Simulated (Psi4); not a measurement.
**Single-point calculation, with input and output: CClFNSi**

System: CClFNSi, multiplicity 2.
Method: MP2/def2-TZVP, UHF (Psi4 1.11).

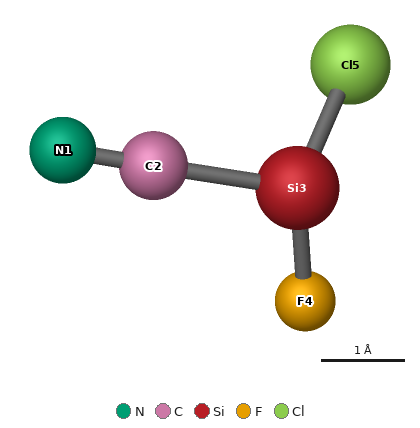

**Figure 1.** The input geometry (ball-and-stick view, seen at a tilt; atoms are numbered from 1 in the order of the input). Bond lengths as drawn: Cl–Si 2.00 Å, C–N 1.15 Å, C–Si 1.83 Å and F–Si 1.57 Å.

## Input file (input.inp)
```
memory 1.6 GB

molecule geom {
  0 2
  N      1.925400    -1.092200     1.077400
  C      1.030100    -0.609300     0.540000
  Si    -0.394400     0.176700    -0.290300
  F     -1.487900    -0.920300    -0.527700
  Cl    -1.118900     1.661900     0.833400
  symmetry c1
}

set basis def2-TZVP
set reference uhf
set num_frozen_docc 13

energy("mp2")
print_variables()
```

Run on 1 thread of Intel Xeon (Granite Rapids), 64 GiB of memory available, shared host.

Launched with:
```bash
psi4 -n 1 input.inp input.out
```

## What the program printed
```
Psi4 1.11 release

    SCF Algorithm Type (re)set to DF.

   => Loading Basis Set <=

    Name: DEF2-TZVP
    Role: ORBITAL
    Keyword: BASIS

         ---------------------------------------------------------
                                   SCF
                              UHF Reference
                        1 Threads,   1525 MiB Core
         ---------------------------------------------------------

  ==> Geometry <==

    Molecular point group: c1
    Full point group: C1

    Geometry (in Angstrom), charge = 0, multiplicity = 2:

       Center              X                  Y                   Z               Mass
    ------------   -----------------  -----------------  -----------------  -----------------
         N            2.287667238454    -1.304973090322     0.775745324129    14.003074004430
         C            1.392367238454    -0.822073090322     0.238345324129    12.000000000000
         SI          -0.032132761546    -0.036073090322    -0.591954675871    27.976926534650
         F           -1.125632761546    -1.133073090322    -0.829354675871    18.998403162730
         CL          -0.756632761546     1.449126909678     0.531745324129    34.968852682000

  Running in c1 symmetry.

  Rotational constants: A =      0.15735  B =      0.07892  C =      0.05546 [cm^-1]
  Rotational constants: A =   4717.12721  B =   2365.97154  C =   1662.61919 [MHz]
  Nuclear repulsion =  245.877353214211041

  Charge       = 0
  Multiplicity = 2
  Electrons    = 53
  Nalpha       = 27
  Nbeta        = 26

  ==> Algorithm <==

  SCF Algorithm Type is DF.
  DIIS enabled.
  MOM disabled.
  Fractional occupation disabled.
  Guess Type is SAD.
  Energy threshold   = 1.00e-08
  Density threshold  = 1.00e-08
  Integral threshold = 1.00e-12

  ==> Primary Basis <==

  Basis Set: DEF2-TZVP
    Blend: DEF2-TZVP
    Number of shells: 59
    Number of basis functions: 167
    Number of Cartesian functions: 192
    Spherical Harmonics?: true
    Max angular momentum: 3

   => Loading Basis Set <=

    Name: (DEF2-TZVP AUX)
    Role: JKFIT
    Keyword: DF_BASIS_SCF

  ==> Integral Setup <==

  DFHelper Memory: AOs need 0.102 GiB; user supplied 1.118 GiB.
  SCF_SUBTYPE=INCORE selected. In-core MEM_DF algorithm will be used.
  Using in-core AOs.

  ==> MemDFJK: Density-Fitted J/K Matrices <==

    J tasked:                   Yes
    K tasked:                   Yes
    wK tasked:                   No
    Memory [MiB]:              1144
    Algorithm:                 Core
    Schwarz Cutoff:           1E-12
    Mask sparsity (%):       6.3824
    Fitting Condition:        1E-10

   => Auxiliary Basis Set <=

  Basis Set: (DEF2-TZVP AUX)
    Blend: DEF2-UNIVERSAL-JKFIT
    Number of shells: 151
    Number of basis functions: 485
    Number of Cartesian functions: 585
    Spherical Harmonics?: true
    Max angular momentum: 4

  Minimum eigenvalue in the overlap matrix is 4.9991472004E-04.
  Reciprocal condition number of the overlap matrix is 8.9364457593E-05.
    Using symmetric orthogonalization.

  ==> Pre-Iterations <==

  SCF Guess: Superposition of Atomic Densities via on-the-fly atomic UHF (no occupation information).

   -------------------------
    Irrep   Nso     Nmo
   -------------------------
     A        167     167
   -------------------------
    Total     167     167
   -------------------------

  ==> Iterations <==

                           Total Energy        Delta E     RMS |[F,P]|

   @DF-UHF iter SAD:  -939.27974581269223   -9.39280e+02   0.00000e+00
   @DF-UHF iter   1:  -940.21009044702441   -9.30345e-01   3.13548e-03 DIIS/ADIIS
   @DF-UHF iter   2:  -940.29353708781071   -8.34466e-02   2.45971e-03 DIIS/ADIIS
   @DF-UHF iter   3:  -940.36403018102294   -7.04931e-02   4.66894e-04 DIIS/ADIIS
   @DF-UHF iter   4:  -940.37036468253439   -6.33450e-03   2.22895e-04 DIIS/ADIIS
   @DF-UHF iter   5:  -940.37234272341948   -1.97804e-03   8.48922e-05 DIIS
   @DF-UHF iter   6:  -940.37273140827926   -3.88685e-04   4.08614e-05 DIIS
   @DF-UHF iter   7:  -940.37282118690530   -8.97786e-05   1.89042e-05 DIIS
   @DF-UHF iter   8:  -940.37284766457674   -2.64777e-05   8.74837e-06 DIIS
   @DF-UHF iter   9:  -940.37285478054287   -7.11597e-06   4.31840e-06 DIIS
   @DF-UHF iter  10:  -940.37285630125848   -1.52072e-06   3.54072e-06 DIIS
   @DF-UHF iter  11:  -940.37285772005146   -1.41879e-06   3.23759e-06 DIIS
   @DF-UHF iter  12:  -940.37285971243728   -1.99239e-06   2.96804e-06 DIIS
   @DF-UHF iter  13:  -940.37286255796459   -2.84553e-06   2.62928e-06 DIIS
   @DF-UHF iter  14:  -940.37286717061249   -4.61265e-06   1.93474e-06 DIIS
   @DF-UHF iter  15:  -940.37287027505454   -3.10444e-06   1.15986e-06 DIIS
   @DF-UHF iter  16:  -940.37287092497365   -6.49919e-07   8.64657e-07 DIIS
   @DF-UHF iter  17:  -940.37287108241799   -1.57444e-07   6.97587e-07 DIIS
   @DF-UHF iter  18:  -940.37287120269434   -1.20276e-07   5.08892e-07 DIIS
   @DF-UHF iter  19:  -940.37287128479738   -8.21030e-08   2.59204e-07 DIIS
   @DF-UHF iter  20:  -940.37287130233074   -1.75334e-08   9.10010e-08 DIIS
   @DF-UHF iter  21:  -940.37287130335017   -1.01943e-09   4.56293e-08 DIIS
   @DF-UHF iter  22:  -940.37287130351160   -1.61435e-10   2.46253e-08 DIIS
   @DF-UHF iter  23:  -940.37287130356071   -4.91127e-11   1.23607e-08 DIIS
   @DF-UHF iter  24:  -940.37287130357106   -1.03455e-11   6.42744e-09 DIIS
  Energy and wave function converged.

  ==> Post-Iterations <==

   @Spin Contamination Metric:   1.251043593E-02
   @S^2 Expected:                7.500000000E-01
   @S^2 Observed:                7.625104359E-01
   @S   Expected:                5.000000000E-01
   @S   Observed:                5.000000000E-01

    Orbital Energies [Eh]
    ---------------------

    Alpha Occupied:

       1A   -104.872944     2A    -68.908194     3A    -26.337186
       4A    -15.614666     5A    -11.277911     6A    -10.603132
       7A     -8.071248     8A     -8.068554     9A     -8.068224
      10A     -6.250784    11A     -4.362218    12A     -4.354719
      13A     -4.354260    14A     -1.646177    15A     -1.252855
      16A     -1.153882    17A     -0.847796    18A     -0.758468
      19A     -0.723345    20A     -0.711617    21A     -0.627591
      22A     -0.584192    23A     -0.543872    24A     -0.524757
      25A     -0.512792    26A     -0.500717    27A     -0.397289

    Alpha Virtual:

      28A      0.073702    29A      0.084102    30A      0.154901
      31A      0.170019    32A      0.191851    33A      0.203898
      34A      0.241142    35A      0.279305    36A      0.287111
      37A      0.344079    38A      0.357606    39A      0.369266
      40A      0.372944    41A      0.416388    42A      0.440407
      43A      0.454720    44A      0.471054    45A      0.505175
      46A      0.518346    47A      0.537027    48A      0.568792
      49A      0.598774    50A      0.624746    51A      0.641679
      52A      0.665976    53A      0.691109    54A      0.729504
      55A      0.732813    56A      0.758895    57A      0.801527
      58A      0.819866    59A      0.851369    60A      0.878607
      61A      0.904022    62A      0.932654    63A      0.987564
      64A      1.079080    65A      1.097883    66A      1.157114
      67A      1.190198    68A      1.200362    69A      1.225958
      70A      1.257812    71A      1.265048    72A      1.279592
      73A      1.336744    74A      1.359019    75A      1.384808
      76A      1.436285    77A      1.466050    78A      1.468373
      79A      1.511290    80A      1.520842    81A      1.581734
      82A      1.634704    83A      1.643662    84A      1.693149
      85A      1.744093    86A      1.762879    87A      1.794114
      88A      1.948663    89A      2.002210    90A      2.007056
      91A      2.095920    92A      2.108159    93A      2.170471
      94A      2.191095    95A      2.229757    96A      2.245886
      97A      2.322182    98A      2.362681    99A      2.374323
     100A      2.406822   101A      2.453095   102A      2.509805
     103A      2.520183   104A      2.531589   105A      2.546777
     106A      2.623572   107A      2.642783   108A      2.743271
     109A      2.780190   110A      2.805685   111A      2.832080
     112A      2.863168   113A      2.874157   114A      2.936382
     115A      2.946157   116A      2.976547   117A      3.178615
     118A      3.209428   119A      3.231297   120A      3.318200
     121A      3.333229   122A      3.344510   123A      3.407767
     124A      3.557376   125A      3.714444   126A      3.720883
     127A      3.738420   128A      3.757414   129A      3.854664
     130A      4.157961   131A      4.308077   132A      4.309307
     133A      4.484523   134A      4.595191   135A      4.863016
     136A      4.874602   137A      4.979524   138A      4.983142
     139A      5.356981   140A      5.366769   141A      5.866020
     142A      5.879794   143A      5.895269   144A      6.255102
     145A      6.594457   146A      6.850149   147A      7.029902
     148A      7.351941   149A      7.353343   150A      7.366452
     151A      7.385672   152A      7.414350   153A      7.467702
     154A      7.690325   155A      8.899503   156A      8.923446
     157A      9.157301   158A      9.189707   159A      9.359526
     160A     11.468911   161A     11.492381   162A     11.567635
     163A     12.268510   164A     23.680157   165A     25.645062
     166A     33.295248   167A     58.722686

    Beta Occupied:

       1A   -104.871607     2A    -68.900935     3A    -26.333899
       4A    -15.609677     5A    -11.278316     6A    -10.601788
       7A     -8.068232     8A     -8.067571     9A     -8.065872
      10A     -6.239562    11A     -4.350005    12A     -4.349419
      13A     -4.340453    14A     -1.637037    15A     -1.242265
      16A     -1.143922    17A     -0.825811    18A     -0.746248
      19A     -0.710820    20A     -0.701088    21A     -0.610796
      22A     -0.572957    23A     -0.525462    24A     -0.520462
      25A     -0.500089    26A     -0.494066

    Beta Virtual:

      27A      0.014302    28A      0.092466    29A      0.109790
      30A      0.159017    31A      0.186975    32A      0.206148
      33A      0.214391    34A      0.269486    35A      0.295401
      36A      0.315686    37A      0.356516    38A      0.362323
      39A      0.374086    40A      0.379959    41A      0.422247
      42A      0.459132    43A      0.476795    44A      0.484789
      45A      0.510790    46A      0.524339    47A      0.542056
      48A      0.578584    49A      0.605891    50A      0.633683
      51A      0.648170    52A      0.679753    53A      0.697675
      54A      0.735781    55A      0.739748    56A      0.777238
      57A      0.809063    58A      0.824441    59A      0.854872
      60A      0.880501    61A      0.913726    62A      0.938675
      63A      0.996342    64A      1.088960    65A      1.110809
      66A      1.165938    67A      1.202977    68A      1.222551
      69A      1.238964    70A      1.270460    71A      1.278405
      72A      1.298364    73A      1.349548    74A      1.368600
      75A      1.404594    76A      1.446752    77A      1.474036
      78A      1.485259    79A      1.523780    80A      1.537487
      81A      1.590600    82A      1.639143    83A      1.646783
      84A      1.699271    85A      1.748697    86A      1.766151
      87A      1.804244    88A      1.956137    89A      2.004430
      90A      2.012640    91A      2.097866    92A      2.110914
      93A      2.174033    94A      2.193952    95A      2.232077
      96A      2.248956    97A      2.325470    98A      2.365004
      99A      2.376824   100A      2.409416   101A      2.456439
     102A      2.513477   103A      2.523792   104A      2.534292
     105A      2.550450   106A      2.627219   107A      2.646913
     108A      2.747888   109A      2.784266   110A      2.808039
     111A      2.842132   112A      2.865792   113A      2.878456
     114A      2.934032   115A      2.947821   116A      2.976405
     117A      3.179327   118A      3.211653   119A      3.233111
     120A      3.314187   121A      3.329941   122A      3.344968
     123A      3.409382   124A      3.558929   125A      3.718773
     126A      3.724543   127A      3.740237   128A      3.760826
     129A      3.857984   130A      4.160952   131A      4.315191
     132A      4.316420   133A      4.489084   134A      4.598299
     135A      4.870899   136A      4.882705   137A      4.987310
     138A      4.990644   139A      5.364227   140A      5.370320
     141A      5.869910   142A      5.883465   143A      5.897230
     144A      6.257650   145A      6.613573   146A      6.853769
     147A      7.034168   148A      7.353476   149A      7.354882
     150A      7.368734   151A      7.387703   152A      7.417582
     153A      7.470064   154A      7.693645   155A      8.903735
     156A      8.927690   157A      9.163161   158A      9.192805
     159A      9.364367   160A     11.470876   161A     11.493740
     162A     11.572983   163A     12.276634   164A     23.680726
     165A     25.646862   166A     33.298177   167A     58.724616

    Final Occupation by Irrep:
              A
    DOCC [    26 ]
    SOCC [     1 ]
    NA   [    27 ]
    NB   [    26 ]

  @DF-UHF Final Energy:  -940.37287130357106

   => Energetics <=

    Nuclear Repulsion Energy =            245.8773532142110412
    One-Electron Energy =               -1789.2626993806225073
    Two-Electron Energy =                 603.0124748628403495
    Total Energy =                       -940.3728713035710598

  UHF NO Occupations:
  HONO-2 :   25  A 1.9991542
  HONO-1 :   26  A 1.9954638
  HONO-0 :   27  A 1.0000000
  LUNO+0 :   28  A 0.0045362
  LUNO+1 :   29  A 0.0008458
  LUNO+2 :   30  A 0.0004692
  LUNO+3 :   31  A 0.0001454

Computation Completed

Properties will be evaluated at   0.000000,   0.000000,   0.000000 [a0]

Properties computed using the SCF density matrix

 Multipole Moments:

 ------------------------------------------------------------------------------------
     Multipole            Electronic (a.u.)      Nuclear  (a.u.)        Total (a.u.)
 ------------------------------------------------------------------------------------

 L = 1.  Multiply by 2.5417464519 to convert [e a0] to [Debye]
 Dipole X            :         -2.3011343            1.7471721           -0.5539622
 Dipole Y            :          0.9010948           -0.2546855            0.6464092
 Dipole Z            :         -0.8529173            0.2804395           -0.5724778
 Magnitude           :                                                    1.0258898

 ------------------------------------------------------------------------------------

	total time  =          4 seconds =       0.07 minutes

  //>>>>>>>>>>>>>>>>>>>>>>>>>>>>>>>>>>>//
  //               DFMP2               //
  //<<<<<<<<<<<<<<<<<<<<<<<<<<<<<<<<<<<//

   => Loading Basis Set <=

    Name: (DEF2-TZVP AUX)
    Role: RIFIT
    Keyword: DF_BASIS_MP2

	 --------------------------------------------------------
	                          DF-MP2
	      2nd-Order Density-Fitted Moller-Plesset Theory
	              UMP2 Wavefunction,   1 Threads

	 --------------------------------------------------------

	 --------------------------------------------------------
	                 NBF =   167, NAUX =   454
	 --------------------------------------------------------
	   CLASS    FOCC     OCC    AOCC    AVIR     VIR    FVIR
	   ALPHA      13      27      14     140     140       0
	    BETA      13      26      13     141     141       0
	 --------------------------------------------------------

	-----------------------------------------------------------
	 ==================> DF-MP2 Energies <====================
	-----------------------------------------------------------
	 Reference Energy          =    -940.3728713035710598 [Eh]
	 Singles Energy            =      -0.0000000000000000 [Eh]
	 Same-Spin Energy          =      -0.2219427554650885 [Eh]
	 Opposite-Spin Energy      =      -0.6265527621781188 [Eh]
	 Correlation Energy        =      -0.8484955176432074 [Eh]
	 Total Energy              =    -941.2213668212142466 [Eh]
	-----------------------------------------------------------
	 ================> DF-SCS-MP2 Energies <==================
	-----------------------------------------------------------
	 SCS Same-Spin Scale       =       0.3333333333333333 [-]
	 SCS Opposite-Spin Scale   =       1.2000000000000000 [-]
	 SCS Same-Spin Energy      =      -0.0739809184883628 [Eh]
	 SCS Opposite-Spin Energy  =      -0.7518633146137426 [Eh]
	 SCS Correlation Energy    =      -0.8258442331021054 [Eh]
	 SCS Total Energy          =    -941.1987155366731486 [Eh]
	-----------------------------------------------------------

	total time  =          1 seconds =       0.02 minutes

  Variable Map:
  ----------------------------------------------------------------------------
  "CURRENT CORRELATION ENERGY"           =>      -0.848495517643
  "CURRENT ENERGY"                       =>    -941.221366821214
  "CURRENT REFERENCE ENERGY"             =>    -940.372871303571
  "CUSTOM SCS-MP2 CORRELATION ENERGY"    =>      -0.825844233102
  "CUSTOM SCS-MP2 TOTAL ENERGY"          =>    -941.198715536673
  "DD SOLVATION ENERGY"                  =>       0.000000000000
  "HF KINETIC ENERGY"                    =>     940.292232903779
  "HF POTENTIAL ENERGY"                  =>   -1880.665104207350
  "HF TOTAL ENERGY"                      =>    -940.372871303571
  "HF VIRIAL RATIO"                      =>       2.000085758870
  "MP2 CORRELATION ENERGY"               =>      -0.848495517643
  "MP2 DOUBLES ENERGY"                   =>      -0.848495517643
  "MP2 OPPOSITE-SPIN CORRELATION ENERGY" =>      -0.626552762178
  "MP2 SAME-SPIN CORRELATION ENERGY"     =>      -0.221942755465
  "MP2 SINGLES ENERGY"                   =>      -0.000000000000
  "MP2 TOTAL ENERGY"                     =>    -941.221366821214
  "NUCLEAR REPULSION ENERGY"             =>     245.877353214211
  "ONE-ELECTRON ENERGY"                  =>   -1789.262699380623
  "PCM POLARIZATION ENERGY"              =>       0.000000000000
  "PE ENERGY"                            =>       0.000000000000
  "SCF ITERATION ENERGY"                 =>    -940.372871303571
  "SCF ITERATIONS"                       =>      24.000000000000
  "SCF TOTAL ENERGY"                     =>    -940.372871303571
  "SCS-MP2 CORRELATION ENERGY"           =>      -0.825844233102
  "SCS-MP2 TOTAL ENERGY"                 =>    -941.198715536673
  "TWO-ELECTRON ENERGY"                  =>     603.012474862840

  Array Variable Map:
  ----------------------------------------------------------------------------
  "CURRENT DIPOLE"                       =>      -0.553962193250 ... -0.572477817942 1 by 3
  "SCF DIPOLE"                           =>      -0.553962193250 ... -0.572477817942 1 by 3
  "SCF TOTAL ENERGIES"                   =>    -939.279745812692 ... -940.372871303571 1 by 25

    Psi4 run time: 0:00:04.49
```

## Summary

```tsv
quantity	value
outcome	converged
total energy	−941.221367 hartree
SCF energy	−940.372871 hartree
MP2 energy	−941.221367 hartree
correlation energy	−0.848496 hartree
basis functions	167
⟨S²⟩	0.763
wall time	5.4 s
peak memory	0.31 GiB
```
